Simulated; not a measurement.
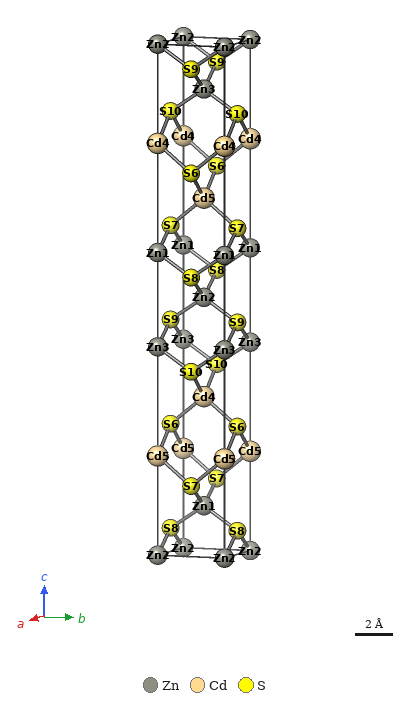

*The structure as given in the input (ball-and-stick view of the cell 2 times as large as that of the calculation, set on its symmetry axes, seen slightly off an axis; atoms are numbered from 1 in the order of the input). An atom can appear more than once, as a periodic image.*

## Single-point calculation of Zn3Cd2S5

- system: Zn3Cd2S5 (I-4m2, 10 atoms in the cell)
- method: DFT, PBE, plane waves, PAW, no spin polarisation

The structure was made by a generator, so it may or may not be a known phase. Figures and captions count atoms from 1; the log counts them from 0 in places.

**The input**
```yaml
crystal:
  lattice:
    - [-1.9816757996, 1.9816757996, 14.2359919168]
    - [1.9816757996, -1.9816757996, 14.2359919168]
    - [1.9816757996, 1.9816757996, -14.2359919168]
  atoms:
    - { symbol: Zn, position: [0.5922880873, 0.5922880873, 0.0] }
    - { symbol: Zn, position: [0.0, 0.0, 0.0] }
    - { symbol: Zn, position: [0.4077119127, 0.4077119127, 0.0] }
    - { symbol: Cd, position: [0.8058014636, 0.8058014636, 0.0] }
    - { symbol: Cd, position: [0.1941985364, 0.1941985364, 0.0] }
    - { symbol: S, position: [0.25, 0.75, 0.5] }
    - { symbol: S, position: [0.6381279606, 0.1381279606, 0.5] }
    - { symbol: S, position: [0.0461294592, 0.5461294592, 0.5] }
    - { symbol: S, position: [0.4538705408, 0.9538705408, 0.5] }
    - { symbol: S, position: [0.8618720394, 0.3618720394, 0.5] }
kpoints:
  mp_grid: { grid: [10, 10, 10], shift: [0.5, 0.5, 0.5] }
hamiltonian:
  xc: pbe
scf:
  occupations: { method: methfessel_paxton, width: 0.005 }
output:
  forces: true
  eigenvalues: true
  stress: true
accuracy: medium
```

Machine: 4 threads of Intel Xeon @ 2.50GHz (Skylake/Cascade Lake), 189 GiB of memory available, shared host.

Run as:
```bash
dft run input.yaml --threads 4 --pin off --max-ram 8192MiB --backend cpu --events-out ev --progress --plain --runs-dir out
```

**Output**
```
basis.fft_grid_basis auto: the FFT boxes are laid along the combinations [[1, 0, 1], [0, 1, 1], [0, 0, 1]] of the cell's own vectors, 3.963, 3.963 and 14.509 Å long. The dense box has 27×27×100 points. Along the cell's own vectors, as sized, it would have 100×100×100, 13.72 times as many. Of the 8 symmetry operations that the crystal satisfies within crystal.symmetry.tolerance (time reversal apart; of a slab, those that keep its plane) the dense box along the cell's own vectors carries 8, and the one as laid loses 6 of those. basis.fft_grid_basis: typed keeps the cell's own vectors: state it where this run's energies or levels are differenced outside the engine with another run's, or held beside a run that keeps those vectors.
Engine: dft, x86_64-unknown-linux-gnu
Pseudopotentials: kind: paw
Pseudopotential: Zn, paw, valence charge 12, recommended cutoff 420 eV (normal), Zn.paw
Pseudopotential: Cd, paw, valence charge 20, recommended cutoff 420 eV (normal), Cd.paw
Pseudopotential: S, paw, valence charge 6, recommended cutoff 420 eV (normal), S.paw
Functional definition: PBE
  parameter kappa = 0.804
  parameter beta = 0.06672455060314922
  exchange = pbe_x(kappa = kappa, mu = beta*pi^2/3)
  correlation = pbe_c(beta = beta)
Crystal: 10 atoms, lattice volume = 223.621 Å³
Basis set: ecut = 420 eV, 4411 PW (Γ), FFT grids on a1+a3, a2+a3, a3, exchange–correlation on 54×54×200 points (8 copies of the dense FFT grid, shifted against one another)
Bands: 64, of which v1, the nominal top of the filled ones, is band 53 counted from 1 (52 counted from 0)
Symmetry: 8 space group operations
Space group: I-4m2 (ITA 119), of the structure as read, at distance tolerance 6.1e-5 Å
k-points: 99 of 1000 (time reversal used)
Non-local potential: Zn, projectors of the file, l = 0: 2, l = 1: 2, l = 2: 3, l = 3: 1
Non-local potential: Cd, projectors of the file, l = 0: 3, l = 1: 2, l = 2: 2, l = 3: 1
Non-local potential: S, projectors of the file, l = 0: 2, l = 1: 2, l = 2: 2
PAW form: soft (Blöchl's): semilocal exchange-correlation on the pseudo side does not see the compensation charge
PAW one-centre angular grid: Zn, 590 points (default); XC on 64 Gauss nodes
PAW one-centre angular grid: Cd, 590 points (default); XC on 64 Gauss nodes
PAW one-centre angular grid: S, 110 points (default); XC on 64 Gauss nodes
Initial density: superposition of atomic densities (neutral atoms: chi_scale 0, normalization atom), corrected by the library's trained network
Initial wavefunctions: pseudopotential atomic-orbital guess
Functional: x = pbe(κ = 0.804, μ = 0.2195149727645171), c = pbe(β = 0.06672455060314922)
SCF iter   1: F=—  HF=-30983.700527 eV  |F-HF|=—  |Δ(HF+E_count)|=         —  Δρ=6.37e-4  dr2=1.62e-3  ethr=1.77e-3  ⟨swp⟩=6.6  Hψ=23690  notcnv=0  defer=67
preconditioner: auto → Resta (q_TF=auto, 2.409 Å⁻¹)  ε∞=5.8  [insulator: Δε(μ)=1.456 eV  Ē_g=10.749 eV  σ=0.005 eV  W_gap=1.00  n_scr=54 (ndim 8)  ℏωp=23.6 eV  f_vac=0.074  D(μ)=0.00/eV (n_scr^D=0)  ε∞_Penn≈5.8]
SCF iter   2: F=—  HF=-30983.703330 eV  |F-HF|=—  |Δ(HF+E_count)|=   2.80e-3  S|Δr|=    0.00e0  Δρ=4.22e-4  dr2=4.16e-4  ethr=1.53e-6  ⟨swp⟩=2.8  Hψ=14034  notcnv=0  defer=471
SCF iter   3: F=—  HF=-30983.703491 eV  |F-HF|=—  |Δ(HF+E_count)|=   1.61e-4  S|Δr|=    0.00e0  Δρ=2.32e-4  dr2=8.22e-5  ethr=3.93e-7  ⟨swp⟩=2.0  Hψ=10806  notcnv=0  defer=273
automatic band count: iteration 3 solves 62 bands in place of 64: the levels show a gap, and the empty bands left out lie too high to hold charge; the band table lists the bands solved (type scf.n_extra_bands for more)
SCF iter   4: F=—  HF=-30983.703680 eV  |F-HF|=—  |Δ(HF+E_count)|=   1.89e-4  S|Δr|=    0.00e0  Δρ=7.18e-5  dr2=1.17e-5  ethr=7.76e-8  ⟨swp⟩=2.0  Hψ=9257  notcnv=0  defer=273
SCF iter   5: F=—  HF=-30983.703670 eV  |F-HF|=—  |Δ(HF+E_count)|=   9.54e-6  S|Δr|=    0.00e0  Δρ=3.83e-5  dr2=4.10e-6  ethr=1.10e-8  ⟨swp⟩=2.4  Hψ=9823  notcnv=0  defer=273
SCF iter   6: F=—  HF=-30983.703675 eV  |F-HF|=—  |Δ(HF+E_count)|=   5.28e-6  S|Δr|=    0.00e0  Δρ=1.05e-5  dr2=2.82e-7  ethr=3.87e-9  ⟨swp⟩=2.0  Hψ=10308  notcnv=0  defer=273
SCF iter   7: F=-30983.703676 eV  HF=-30983.703676 eV  |F-HF|=2.37e-8  |Δ(HF+E_count)|=   3.84e-7  S|Δr|=    0.00e0  Δρ=5.32e-6  dr2=5.83e-8  ethr=9.43e-11  ⟨swp⟩=8.4  Hψ=25701  notcnv=0
SCF 1 converged in 7 iterations: F = -30983.703676 eV  dr2 = 5.83e-8
  greatest PAW one-centre occupation: 1.000 electrons in one spin orbital (limit 2), on the Cd atom at site 4 (counted from 0), in its partial waves of l = 0
```

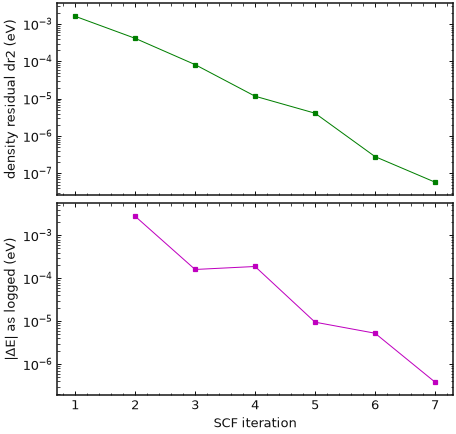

*Convergence of the self-consistent field: density residual dr2 and size of the energy change against the SCF iteration.*

The residual falls at every step.

```
SCF converged after 7 iterations
Stability not checked: this state was not tested for a lower state beside it, because cold or Methfessel-Paxton smearing, or corrected tetrahedra, fill the levels in a way that the test cannot read (fill_not_monotonic; see scf.lower_state_search)
Free energy (F): -30983.703676 eV
Harris-Foulkes:  -30983.703676 eV  (|F-HF|=2.37e-8)
Internal energy: -30983.703676 eV  (E = F + TS)
E sigma→0 (E₀):  -30983.703676 eV
Fermi energy:    6.704287 eV
Step filling:    the computed levels leave a gap of 1.4622 eV = 292.4 smearing widths at the electron count; against every level under it full and every level over it empty, smearing changes F+E_penalty+E_count by +0.00e0 meV and its σ→0 estimate by +0.00e0 meV
--- Per-component energies (eV) ---
  E_band       = -1031.977508
  E_kinetic    = 1934.862017
  E_local      = -14636.861544  (includes V_loc(G=0)·N_el)
  E_nonlocal   = 2053.784991
  E_hartree    = 6475.451385
  E_xc         = -1248.855869
  E_vxc        = -1034.021489  (∫ρ·V_xc dr)
  E_paw        = -16654.797085  (= ΣΔE_a)
  E_vpaw       = -2300.656762  (= ΣTr[D̂ρ^β])
  E_aug_tail   = -0.001074  (compensation charges beyond the density's cutoff)
  E_ewald      = -8907.286497
  E_smearing   = -0.000000  (= −TS)
  E_closure    = 0.000000  (closes the sum)
  Σ components = -30983.703676   (vs F -30983.703676, Δ=0.00e0)
--- Forces (eV/Å), atoms counted from 1 ---
  atom   1  Zn     0.00000000     0.00000000    -0.00007263
  atom   2  Zn     0.00000000     0.00000000     0.00000000
  atom   3  Zn     0.00000000     0.00000000     0.00007263
  atom   4  Cd     0.00000000    -0.00000000     0.00009182
  atom   5  Cd     0.00000000    -0.00000000    -0.00009182
  atom   6  S     -0.00000000     0.00000000     0.00000000
  atom   7  S     -0.00000000     0.00000000     0.00007154
  atom   8  S     -0.00000000     0.00000000     0.00014649
  atom   9  S      0.00000000     0.00000000    -0.00014649
  atom  10  S      0.00000000     0.00000000    -0.00007154
  max |Σ_I F_I| component: 9.99e-20 eV/Å
--- Stress (GPa, compression-positive) ---
       -0.000780       0.000000       0.000000
        0.000000      -0.000780       0.000000
        0.000000       0.000000      -0.001538
  P = ⅓ Tr σ = -0.0010 GPa (-0.010 kbar)
--- Band table (eV; the first three rows and the last of 99) ---
  k-point 0: bands = ["-95.3749", "-95.3749", "-56.4613", "-56.4613", "-56.4550", "-56.4550", "-56.4251", "-56.4249", "-6.6879", "-6.3832", "-6.1994", "-5.9110", "-5.7835", "-1.6962", "-1.6528", "-1.6485", "-1.5389", "-1.5190", "-1.4144", "-1.3731", "-1.2996", "-1.2693", "-1.2659", "-0.2016", "-0.1937", "-0.1760", "-0.1691", "-0.1021", "-0.0932", "-0.0113", "0.0314", "0.0623", "0.1010", "0.2139", "0.2325", "0.2436", "0.2707", "0.3412", "1.9625", "2.0863", "3.4229", "3.5984", "3.7362", "3.8103", "4.2062", "4.2841", "4.8675", "4.9654", "5.1636", "5.3128", "5.4612", "5.6955", "5.7857", "8.2420", "9.5452", "9.7356", "10.0591", "10.2351", "10.3995", "10.7541", "11.4553", "11.6189"]
  k-point 1: bands = ["-95.3749", "-95.3749", "-56.4615", "-56.4614", "-56.4551", "-56.4551", "-56.4250", "-56.4249", "-6.4601", "-6.2214", "-6.0780", "-5.8735", "-5.7794", "-1.6447", "-1.6105", "-1.6076", "-1.5445", "-1.4684", "-1.3543", "-1.3360", "-1.3029", "-1.3021", "-1.1169", "-0.1959", "-0.1455", "-0.1117", "-0.0942", "-0.0851", "-0.0638", "-0.0323", "0.0934", "0.1353", "0.1651", "0.1900", "0.2231", "0.2299", "0.2693", "0.4363", "1.8239", "1.8964", "2.7662", "2.9021", "3.3786", "3.4698", "3.9726", "4.1120", "4.2122", "4.3855", "4.4638", "5.0842", "5.1793", "5.4451", "5.4976", "9.2724", "10.0457", "10.2198", "11.0530", "11.1389", "11.2084", "11.2265", "11.4622", "12.2186"]
  k-point 2: bands = ["-95.3749", "-95.3749", "-56.4617", "-56.4616", "-56.4553", "-56.4552", "-56.4250", "-56.4249", "-6.1562", "-6.0159", "-5.9325", "-5.8282", "-5.7783", "-1.6230", "-1.5433", "-1.5169", "-1.5028", "-1.4123", "-1.3679", "-1.3657", "-1.2472", "-1.2463", "-0.9419", "-0.1700", "-0.1029", "-0.0888", "-0.0364", "-0.0272", "-0.0218", "0.0588", "0.1430", "0.1883", "0.1907", "0.2051", "0.2079", "0.2280", "0.3365", "0.4919", "1.5944", "1.8055", "2.2463", "2.3440", "3.0319", "3.1453", "3.2020", "3.7767", "3.8784", "4.1898", "4.3576", "4.5565", "4.6173", "4.8876", "4.9771", "9.8279", "10.3215", "10.3581", "10.6742", "10.8314", "10.9156", "11.6606", "11.7765", "11.9904"]
  k-point 98: bands = ["-95.3749", "-95.3749", "-56.4613", "-56.4613", "-56.4550", "-56.4549", "-56.4251", "-56.4249", "-6.7198", "-6.4647", "-6.0800", "-6.0524", "-5.7520", "-1.7107", "-1.6583", "-1.6555", "-1.5331", "-1.5146", "-1.4360", "-1.3923", "-1.3056", "-1.2826", "-1.2601", "-0.2063", "-0.2006", "-0.1904", "-0.1856", "-0.0990", "-0.0979", "0.0028", "0.0137", "0.0345", "0.0950", "0.2219", "0.2222", "0.2476", "0.2770", "0.3516", "1.7074", "2.7890", "2.7905", "3.7092", "3.9203", "4.3515", "4.5119", "4.5387", "4.7496", "4.8041", "4.8343", "5.6250", "5.6579", "5.8176", "5.8441", "8.2464", "8.6644", "9.6233", "10.0219", "10.1689", "10.3593", "10.6445", "10.8675", "12.0110"]
```

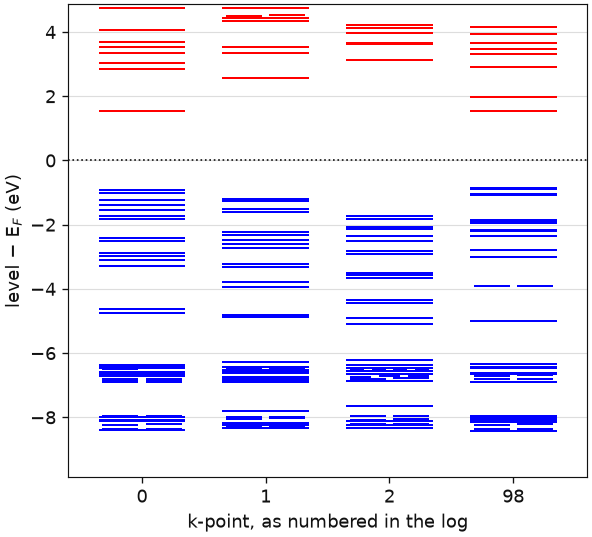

*Kohn–Sham levels near the Fermi level (dotted) at the few k-points that the log prints; levels within 0.02 eV of each other stand side by side.*

Among these points the highest filled and lowest empty levels are 2.40 eV apart; the gap on the full mesh, 1.46 eV, has an edge at a point that isn't printed.

**Key numbers**

```json
{"quantity": "outcome", "value": "converged"}
{"quantity": "space group (tolerance 0.01 Å)", "value": "I-4m2 (119)"}
{"quantity": "electrons treated", "value": "106"}
{"quantity": "free energy", "value": "−30983.7037 eV"}
{"quantity": "Fermi energy", "value": "6.704 eV"}
{"quantity": "gap on the k-point mesh", "value": "1.46 eV"}
{"quantity": "pressure", "value": "0.00 GPa"}
{"quantity": "largest force (length of the vector)", "value": "under 0.001 eV/Å"}
{"quantity": "wall time", "value": "43 s (CPU time 2.8 min)"}
{"quantity": "peak memory", "value": "1.3 GiB"}
```

**Remarks**

Settings chosen away from the usual ones: accuracy set to medium; kpoints.mp_grid.shift set to [0.5, 0.5, 0.5]; scf.occupations.method set to methfessel_paxton (from fixed); scf.occupations.width set to 0.005; basis.ecutwfc removed.
